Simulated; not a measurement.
# Transmission: Rh chain with an Al atom on top of one atom

The transmission of a Rh chain with an Al atom on top of one atom, at zero bias (PBE). The grey steps count the channels that the perfect lead has open at each energy, the most that could pass. The atoms stand where they were built, without relaxation. Both spins are treated alike.

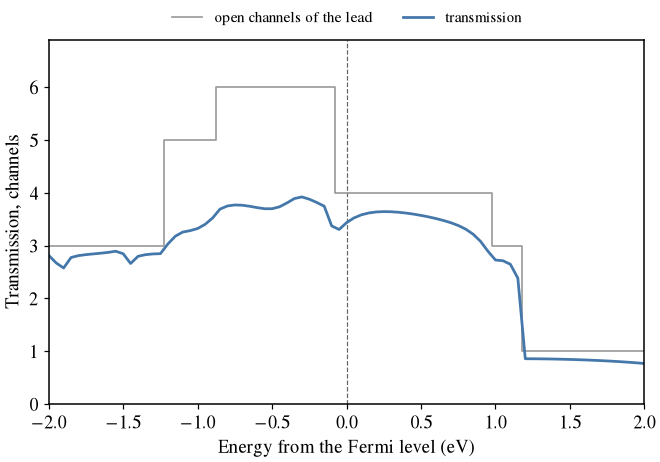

At the Fermi level the lead offers four channels for each spin, of which 3.43 get through. That makes a conductance of 3.43 G₀ (G₀ = 2e²/h). The leads are straight, evenly spaced chains, which a free chain of such atoms needn't be.

Values given without a source come from calculations.

Run time: 25 min on 2 threads of Intel Xeon 6975P-C (Granite Rapids), shared host (SCF and transmission, PBE, AlRh15, 16 atoms, k-mesh 1×1×3, cutoff 420 eV).
